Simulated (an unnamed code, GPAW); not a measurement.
# Screening of a field by BaS (001), 8 units, part 2 of 3

Wanted: the out-of-plane polarisability of BaS (001), 8 units.

GPAW 26.7.0 and the unnamed code; unnamed-code plane waves; layer without images along its normal, relaxation of atoms and in-plane cell (the session's first sound run).

So far. Step 2 (Relaxation): The relaxation lowered the energy of the cell by 0.0148 eV.

## Step 3: The slab's potential

With the geometry fixed, the planar mean of the potential gives the vacuum level on each side.

This step: GPAW, PAW setups; slab in vacuum (GPAW 26.7.0).

The cell differs from the one that the last finished run ended in (c 68.530 → 40.433 Å).

run.py reads:

```python
import json
import numpy as np
from ase import Atoms
from gpaw import GPAW, PW

slab = Atoms(
    ['Ba', 'S', 'Ba', 'S', 'Ba', 'S', 'Ba', 'S', 'Ba', 'S', 'Ba', 'S', 'Ba', 'S', 'Ba', 'S'],
    positions=[
        [2.26014, 2.26014, 9.00558],
        [0.00000, 0.00000, 9.00000],
        [-0.00000, -0.00000, 12.15719],
        [2.26014, 2.26014, 12.14635],
        [2.26014, 2.26014, 15.38451],
        [-0.00000, -0.00000, 15.39083],
        [-0.00000, -0.00000, 18.60685],
        [2.26014, 2.26014, 18.60358],
        [2.26014, 2.26014, 21.82633],
        [-0.00000, -0.00000, 21.82960],
        [0.00000, 0.00000, 25.04867],
        [2.26014, 2.26014, 25.04235],
        [2.26014, 2.26014, 28.27600],
        [0.00000, -0.00000, 28.28683],
        [0.00000, 0.00000, 31.42760],
        [2.26014, 2.26014, 31.43318]],
    cell=[[4.52028, -0.0, 0.0], [-0.0, 4.52028, 0.0], [0.0, 0.0, 40.4332]],
    pbc=[True, True, False])

slab.calc = GPAW(mode=PW(400), xc='PBE', kpts={'size': (6, 6, 1), 'gamma': True},
                 occupations={'name': 'fermi-dirac', 'width': 0.05}, nbands='160%',
                 convergence={'density': 1e-05}, maxiter=200,
                 poissonsolver={'dipolelayer': 'xy'},
                 symmetry={'tolerance': 1e-3}, txt='slab.txt')
result = {}
energy = slab.get_potential_energy()
fermi = slab.calc.get_fermi_level()
v = slab.calc.get_electrostatic_potential().mean((0, 1)) - fermi
n = slab.calc.get_pseudo_density().mean((0, 1))
L = slab.cell[2, 2]
z = np.arange(len(v)) * L / len(v)
low, high = slab.positions[:, 2].min(), slab.positions[:, 2].max()
below, above = np.interp([low - 6.8, high + 6.8], z, v)
slopes = [np.interp(x, z, np.gradient(v, z)) for x in (low - 6.8, high + 6.8)]
eps = np.array([[slab.calc.get_eigenvalues(k, s) for k in range(len(slab.calc.get_ibz_k_points()))]
                for s in range(slab.calc.get_number_of_spins())]) - fermi
top, bottom = eps[eps < 0].max(), eps[eps > 0].min()
dipole = slab.get_dipole_moment()[2]
print(f'energy {energy:.4f} eV, Fermi level {fermi:.4f} eV, dipole {dipole:.5f} e A')
print(f'potential 6.8 A off the faces, from the Fermi level: lower {below:.4f} eV, upper {above:.4f} eV')
print(f'slope of the potential there: lower {slopes[0]:.5f}, upper {slopes[1]:.5f} eV/A')
print(f'nearest levels on the mesh: {top:.4f} and {bottom:.4f} eV')
print('magnetic moment', round(slab.get_magnetic_moment(), 3))
result.update(energy=energy, fermi=fermi, dipole=dipole, below=below, above=above, slopes=slopes, edges=[top, bottom],
              z=z.tolist(), v=v.tolist(), n=n.tolist(), positions=slab.positions.tolist(),
              forces=slab.get_forces(apply_constraint=False).tolist(), moments=slab.get_magnetic_moments().tolist())
json.dump(result, open('result.json', 'w'))
```

Started as:

```bash
$ OMP_NUM_THREADS=1 OPENBLAS_NUM_THREADS=1 python run.py
```

Output:

```text
energy -80.4653 eV, Fermi level 2.6574 eV, dipole 0.00002 e A
potential 6.8 A off the faces, from the Fermi level: lower 3.1627 eV, upper 3.1628 eV
slope of the potential there: lower -0.00001, upper 0.00001 eV/A
nearest levels on the mesh: -1.0263 and 0.9805 eV
magnetic moment 0.0
```

This step gave:

| Item | Value |
| --- | --- |
| dipole along the normal | 2.27e-5 e·Å |
| levels nearest the Fermi level on the mesh | -1.026, 0.9805 eV from the Fermi level |
| upper work function | 3.163 eV |
| lower work function | 3.163 eV |
| upper ionisation energy | 4.189 eV |

The electrostatic potential energy of an electron (without an applied field's), less the Fermi level, planar mean oscillates, so the rows of the table below give means over windows of 3.21 Å about each position, cut where the curve ends. Its maxima inside the range that stand out by 2 % of the span (Å: eV): 10.5: 2.07, 13.8: 2.08, 17.0: 2.12, 20.2: 2.10, 23.4: 2.12, 26.7: 2.06, 29.8: 2.11. Its minima: 9.0: -22.9, 12.1: -22.6, 15.4: -23.0, 18.6: -23.1, 21.8: -23.1, 25.1: -22.3, 28.2: -22.9, 31.4: -22.9.

Electrostatic potential energy of an electron (without an applied field's), less the Fermi level, planar mean against z; means over each step:

```csv
z (Å),"electrostatic potential energy of an electron (without an applied field's), less the Fermi level, planar mean (eV)"
1.60,3.16
4.81,3.16
8.02,-5.02
11.23,-6.09
14.44,-5.97
17.65,-5.97
20.86,-5.95
24.07,-6.02
27.28,-5.96
30.49,-6.09
33.70,2.26
36.91,3.16
40.12,3.16
```

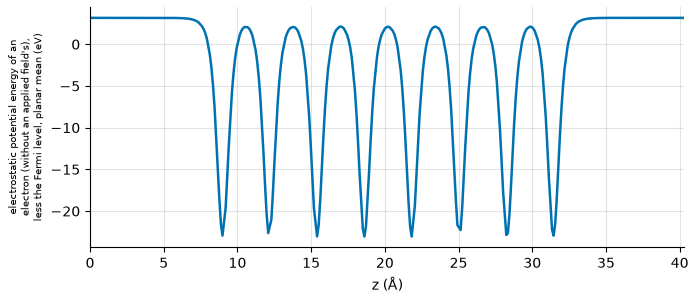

Electrostatic potential energy of an electron (without an applied field's), less the Fermi level, planar mean against z.

The pseudo valence density, planar mean oscillates, so the rows of the table below give means over windows of 2.5 Å about each position, cut where the curve ends. Its first 14 maxima inside the range that stand out by 2 % of the span (Å: e/Å³): 8.6: 0.423, 9.4: 0.433, 11.8: 0.436, 12.4: 0.428, 15.0: 0.431, 15.8: 0.425, 18.2: 0.430, 19.0: 0.427, 21.4: 0.427, 22.2: 0.430, 24.6: 0.425, 25.5: 0.431, 28.0: 0.428, 28.7: 0.436. Its first 14 minima: 9.0: 0.373, 10.5: 0.0569, 12.2: 0.375, 13.7: 0.0487, 15.4: 0.373, 16.9: 0.0509, 18.6: 0.373, 20.1: 0.0509, 21.8: 0.373, 23.5: 0.0509, 25.0: 0.373, 26.7: 0.0487, 28.2: 0.375, 30.0: 0.0569.

Table of pseudo valence density, planar mean by z; means over each step:

```
z (Å)  pseudo valence density, planar mean (e/Å³)
  2.5                                      5.7e-7
  5.0                                      2.0e-4
  7.5                                       0.116
 10.0                                       0.225
 12.5                                       0.285
 15.0                                       0.284
 17.5                                       0.209
 20.0                                       0.197
 22.5                                       0.257
 25.0                                       0.295
 27.5                                       0.243
 30.0                                       0.209
 32.5                                       0.184
 35.0                                      5.8e-4
 37.5                                      1.6e-6
```

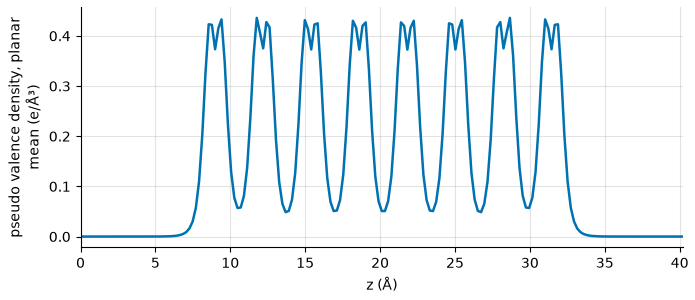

Pseudo valence density, planar mean against z.

The layer is gapped, so the Fermi level lies somewhere inside the gap, set by smearing and numerics, and these work functions are no property of the material; the band edges below the vacuum level are. The potential is flat to 6.2e-6 eV/Å where it is read, so the vacuum is wide enough. The geometry is the other program's minimum; here the largest force on a free atom is 0.031 eV/Å.

## Step 4: Field on

A uniform field along the normal polarises the slab; the atoms stay fixed, so this is the electronic response alone.

Changes to run.py since step 3:

```diff
@@ -4,2 +4,3 @@
 from gpaw import GPAW, PW
+from gpaw.external import ConstantElectricField
 
@@ -31,2 +32,3 @@
                  poissonsolver={'dipolelayer': 'xy'},
+                 external=ConstantElectricField(-0.2, [0, 0, 1]),
                  symmetry={'tolerance': 1e-3}, txt='slab.txt')
```

Output:

```text
energy -80.5126 eV, Fermi level 2.7644 eV, dipole -0.47273 e A
potential 6.8 A off the faces, from the Fermi level: lower 0.9673 eV, upper 5.1538 eV
slope of the potential there: lower 0.00001, upper 0.00002 eV/A
nearest levels on the mesh: -0.6876 and 0.6526 eV
magnetic moment 0.0
```

Numbers from this step:

```yaml
dipole_along_the_normal: -0.4727 e·Å
levels_nearest_the_fermi_level_on_the_mesh: -0.6876, 0.6526 eV from the Fermi level
potential_below_the_slab_the_applied_field_s_own_ramp_left_out: 0.9673 eV from the Fermi level
potential_above_the_slab_the_applied_field_s_own_ramp_left_out: 5.154 eV from the Fermi level
```

The electrostatic potential energy of an electron (without an applied field's), less the Fermi level, planar mean oscillates, so the rows of the table below give means over windows of 3.21 Å about each position, cut where the curve ends. Its maxima inside the range that stand out by 2 % of the span (Å: eV): 10.5: 0.417, 13.8: 0.957, 17.0: 1.50, 20.2: 1.99, 23.4: 2.52, 26.7: 2.98, 29.8: 3.54, 38.4: 5.15. Its minima: 9.0: -24.9, 12.1: -24.0, 15.4: -23.9, 18.6: -23.4, 21.8: -22.9, 25.1: -21.6, 28.2: -21.7, 31.4: -21.3.

Table of electrostatic potential energy of an electron (without an applied field's), less the Fermi level, planar mean by z; means over each step:

```csv
z (Å),"electrostatic potential energy of an electron (without an applied field's), less the Fermi level, planar mean (eV)"
1.60,1.09
4.81,0.961
8.02,-7.06
11.23,-7.63
14.44,-6.99
17.65,-6.49
20.86,-5.95
24.07,-5.52
27.28,-4.95
30.49,-4.56
33.70,4.21
36.91,5.15
40.12,5.04
```

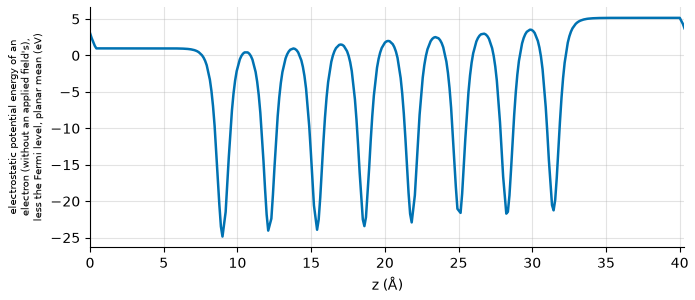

Electrostatic potential energy of an electron (without an applied field's), less the Fermi level, planar mean against z.

Force by atom:

| atom | x (eV/Å) | y (eV/Å) | z (eV/Å) | size |
| --- | --- | --- | --- | --- |
| Ba1 | 0.000 | 0.000 | -0.132 | 0.132 |
| S2 | 0.000 | 0.000 | 0.073 | 0.073 |
| Ba3 | 0.000 | 0.000 | -0.098 | 0.098 |
| S4 | 0.000 | 0.000 | 0.109 | 0.109 |
| Ba5 | 0.000 | 0.000 | -0.109 | 0.109 |
| S6 | 0.000 | 0.000 | 0.108 | 0.108 |
| Ba7 | 0.000 | 0.000 | -0.108 | 0.108 |
| S8 | 0.000 | 0.000 | 0.107 | 0.107 |
| Ba9 | 0.000 | 0.000 | -0.107 | 0.107 |
| S10 | 0.000 | 0.000 | 0.108 | 0.108 |
| Ba11 | 0.000 | 0.000 | -0.106 | 0.106 |
| S12 | 0.000 | 0.000 | 0.107 | 0.107 |
| Ba13 | 0.000 | 0.000 | -0.110 | 0.110 |
| S14 | 0.000 | 0.000 | 0.101 | 0.101 |
| Ba15 | 0.000 | 0.000 | -0.077 | 0.077 |
| S16 | 0.000 | 0.000 | 0.135 | 0.135 |

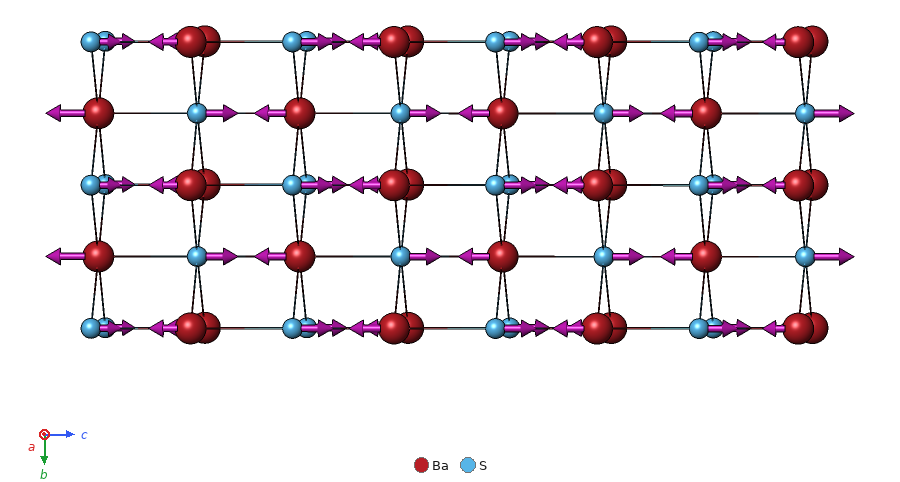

Force as arrows, the longest 0.135 eV/Å. 1×2×1 cells are drawn. Some periodic images of atoms are drawn too.

The dipole is now -0.473 e Å, against 2.3e-5 in the run without a field.

## Step 5: Field on

Changes to run.py since step 4:

```diff
@@ -32,3 +32,3 @@
                  poissonsolver={'dipolelayer': 'xy'},
-                 external=ConstantElectricField(-0.2, [0, 0, 1]),
+                 external=ConstantElectricField(-0.1, [0, 0, 1]),
                  symmetry={'tolerance': 1e-3}, txt='slab.txt')
```

Output:

```text
energy -80.4771 eV, Fermi level 2.7230 eV, dipole -0.23625 e A
potential 6.8 A off the faces, from the Fermi level: lower 2.0522 eV, upper 4.1445 eV
slope of the potential there: lower -0.00000, upper 0.00001 eV/A
nearest levels on the mesh: -0.8687 and 0.8391 eV
magnetic moment 0.0
```

Numbers from this step:

```
dipole along the normal                                         : -0.2363 e·Å
levels nearest the Fermi level on the mesh                      : -0.8687, 0.8391 eV from the Fermi level
potential below the slab, the applied field's own ramp left out : 2.052 eV from the Fermi level
potential above the slab, the applied field's own ramp left out : 4.144 eV from the Fermi level
```

The electrostatic potential energy of an electron (without an applied field's), less the Fermi level, planar mean oscillates, so the rows of the table below give means over windows of 3.21 Å about each position, cut where the curve ends. Its maxima inside the range that stand out by 2 % of the span (Å: eV): 10.5: 1.23, 13.8: 1.51, 17.0: 1.80, 20.2: 2.03, 23.4: 2.31, 26.7: 2.51, 29.8: 2.81, 38.2: 4.14. Its minima: 9.0: -23.9, 12.1: -23.3, 15.4: -23.5, 18.6: -23.2, 21.8: -23.0, 25.1: -22.0, 28.2: -22.3, 31.4: -22.1.

The electrostatic potential energy of an electron (without an applied field's), less the Fermi level, planar mean by z; means over each step:

| z (Å) | electrostatic potential energy of an electron (without an applied field's), less the Fermi level, planar mean (eV) |
| --- | --- |
| 1.60 | 2.11 |
| 4.81 | 2.05 |
| 8.02 | -6.05 |
| 11.23 | -6.87 |
| 14.44 | -6.49 |
| 17.65 | -6.24 |
| 20.86 | -5.96 |
| 24.07 | -5.78 |
| 27.28 | -5.47 |
| 30.49 | -5.33 |
| 33.70 | 3.22 |
| 36.91 | 4.14 |
| 40.12 | 4.09 |

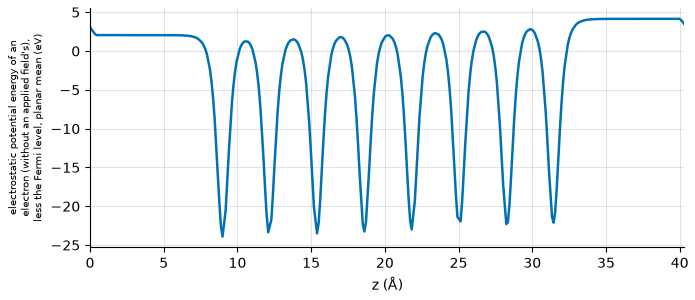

Electrostatic potential energy of an electron (without an applied field's), less the Fermi level, planar mean, plotted against z.

Force by atom:

```csv
atom,x (eV/Å),y (eV/Å),z (eV/Å),size
Ba1,0.0000,0.0000,-0.0783,0.0783
S2,0.0000,0.0000,0.0204,0.0204
Ba3,0.0000,0.0000,-0.0462,0.0462
S4,0.0000,0.0000,0.0554,0.0554
Ba5,0.0000,0.0000,-0.0556,0.0556
S6,0.0000,0.0000,0.0537,0.0537
Ba7,0.0000,0.0000,-0.0544,0.0544
S8,0.0000,0.0000,0.0528,0.0528
Ba9,0.0000,0.0000,-0.0531,0.0531
S10,0.0000,0.0000,0.0542,0.0542
Ba11,0.0000,0.0000,-0.0526,0.0526
S12,0.0000,0.0000,0.0531,0.0531
Ba13,0.0000,0.0000,-0.0583,0.0583
S14,0.0000,0.0000,0.0495,0.0495
Ba15,0.0000,0.0000,-0.0267,0.0267
S16,0.0000,0.0000,0.0837,0.0837
```

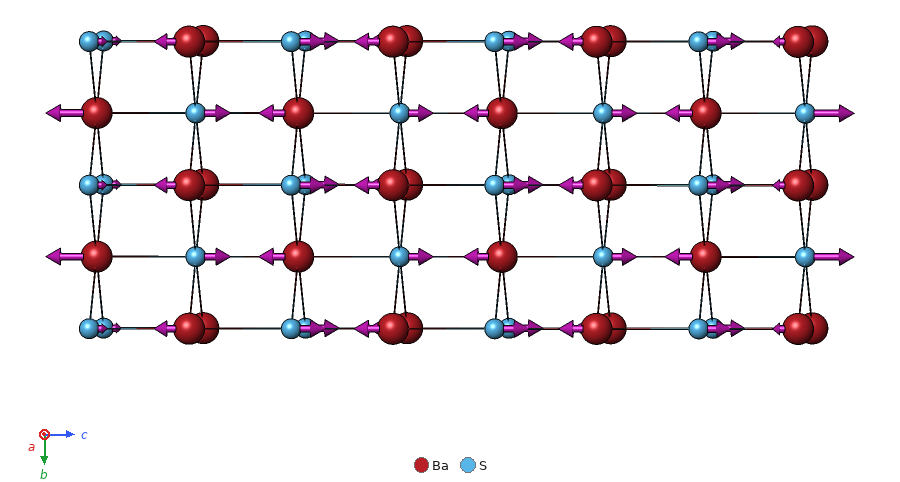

Force as arrows, the longest 0.0837 eV/Å. 1×2×1 cells are drawn. Some periodic images of atoms are drawn too.

The dipole is now -0.236 e Å, against 2.3e-5 in the run without a field.

## Step 6: In a field

Changes to run.py since step 5:

```diff
@@ -32,3 +32,3 @@
                  poissonsolver={'dipolelayer': 'xy'},
-                 external=ConstantElectricField(-0.1, [0, 0, 1]),
+                 external=ConstantElectricField(-0.05, [0, 0, 1]),
                  symmetry={'tolerance': 1e-3}, txt='slab.txt')
```

Output:

```text
energy -80.4682 eV, Fermi level 2.6905 eV, dipole -0.11809 e A
potential 6.8 A off the faces, from the Fermi level: lower 2.6070 eV, upper 3.6528 eV
slope of the potential there: lower -0.00000, upper 0.00001 eV/A
nearest levels on the mesh: -0.9479 and 0.9248 eV
magnetic moment 0.0
```

## Step 7: Field on

Changes to run.py since step 6:

```diff
@@ -32,3 +32,3 @@
                  poissonsolver={'dipolelayer': 'xy'},
-                 external=ConstantElectricField(-0.05, [0, 0, 1]),
+                 external=ConstantElectricField(0.05, [0, 0, 1]),
                  symmetry={'tolerance': 1e-3}, txt='slab.txt')
```

Output:

```text
energy -80.4683 eV, Fermi level 2.6904 eV, dipole 0.11810 e A
potential 6.8 A off the faces, from the Fermi level: lower 3.6529 eV, upper 2.6070 eV
slope of the potential there: lower -0.00001, upper 0.00000 eV/A
nearest levels on the mesh: -0.9478 and 0.9249 eV
magnetic moment 0.0
```

## Step 8: In a field

Changes to run.py since step 7:

```diff
@@ -32,3 +32,3 @@
                  poissonsolver={'dipolelayer': 'xy'},
-                 external=ConstantElectricField(0.05, [0, 0, 1]),
+                 external=ConstantElectricField(0.1, [0, 0, 1]),
                  symmetry={'tolerance': 1e-3}, txt='slab.txt')
```

Output:

```text
energy -80.4771 eV, Fermi level 2.7238 eV, dipole 0.23630 e A
potential 6.8 A off the faces, from the Fermi level: lower 4.1438 eV, upper 2.0512 eV
slope of the potential there: lower -0.00001, upper 0.00000 eV/A
nearest levels on the mesh: -0.8697 and 0.8383 eV
magnetic moment 0.0
```

The electrostatic potential energy of an electron (without an applied field's), less the Fermi level, planar mean oscillates, so the rows of the table below give means over windows of 3.21 Å about each position, cut where the curve ends. Its maxima inside the range that stand out by 2 % of the span (Å: eV): 2.5: 4.14, 10.5: 2.78, 13.8: 2.53, 17.0: 2.30, 20.2: 2.03, 23.4: 1.80, 26.7: 1.48, 29.8: 1.28. Its minima: 9.0: -22.1, 12.1: -22.1, 15.4: -22.7, 18.6: -23.0, 21.8: -23.2, 25.1: -22.7, 28.2: -23.6, 31.4: -23.9.

Table of electrostatic potential energy of an electron (without an applied field's), less the Fermi level, planar mean by z; means over each step:

```csv
z (Å),"electrostatic potential energy of an electron (without an applied field's), less the Fermi level, planar mean (eV)"
1.60,4.08
4.81,4.14
8.02,-4.12
11.23,-5.45
14.44,-5.58
17.65,-5.84
20.86,-6.06
24.07,-6.40
27.28,-6.59
30.49,-6.97
33.70,1.17
36.91,2.05
40.12,2.11
```

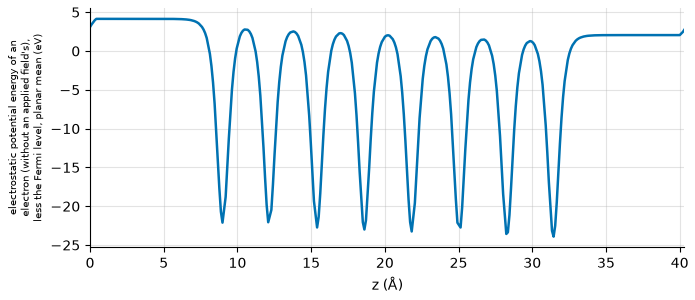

Electrostatic potential energy of an electron (without an applied field's), less the Fermi level, planar mean, plotted against z.

The dipole is now 0.236 e Å, against 2.3e-5 in the run without a field.

## Step 9: In a field

Changes to run.py since step 8:

```diff
@@ -32,3 +32,3 @@
                  poissonsolver={'dipolelayer': 'xy'},
-                 external=ConstantElectricField(0.1, [0, 0, 1]),
+                 external=ConstantElectricField(0.2, [0, 0, 1]),
                  symmetry={'tolerance': 1e-3}, txt='slab.txt')
```

Output:

```text
energy -80.5126 eV, Fermi level 2.7644 eV, dipole 0.47274 e A
potential 6.8 A off the faces, from the Fermi level: lower 5.1538 eV, upper 0.9673 eV
slope of the potential there: lower -0.00002, upper -0.00001 eV/A
nearest levels on the mesh: -0.6876 and 0.6526 eV
magnetic moment 0.0
```

The electrostatic potential energy of an electron (without an applied field's), less the Fermi level, planar mean oscillates, so the rows of the table below give means over windows of 3.21 Å about each position, cut where the curve ends. Its maxima inside the range that stand out by 2 % of the span (Å: eV): 2.7: 5.15, 10.5: 3.51, 13.8: 2.99, 17.0: 2.52, 20.2: 1.99, 23.4: 1.50, 26.7: 0.922, 29.8: 0.473. Its minima: 9.0: -21.3, 12.1: -21.5, 15.4: -22.4, 18.6: -22.9, 21.8: -23.4, 25.1: -23.2, 28.2: -24.2, 31.4: -24.9.

Table of electrostatic potential energy of an electron (without an applied field's), less the Fermi level, planar mean by z; means over each step:

```csv
z (Å),"electrostatic potential energy of an electron (without an applied field's), less the Fermi level, planar mean (eV)"
1.60,5.03
4.81,5.14
8.02,-3.19
11.23,-4.78
14.44,-5.16
17.65,-5.68
20.86,-6.16
24.07,-6.75
27.28,-7.19
30.49,-7.84
33.70,0.101
36.91,0.967
40.12,1.08
```

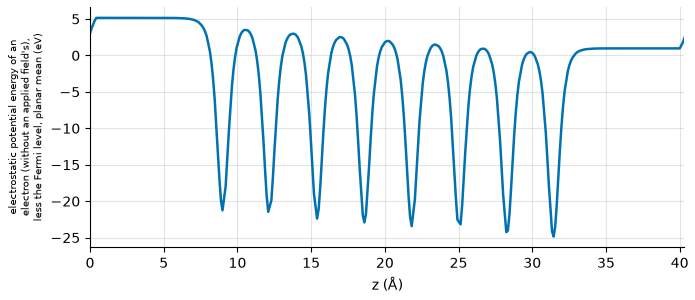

Electrostatic potential energy of an electron (without an applied field's), less the Fermi level, planar mean against z.

The dipole is now 0.473 e Å, against 2.3e-5 in the run without a field.

(Part 2 of 3 ends here.)

[Logs are printed without paths, hosts, clocks, repeated set-up lines and the standing remarks that a program may print on its own settings, such as how far it seeks lower states.]

[Hosts, paths, dates, database ids (printed as entryN), source tags and the programs' standing remarks are cut or masked in the printed files.]
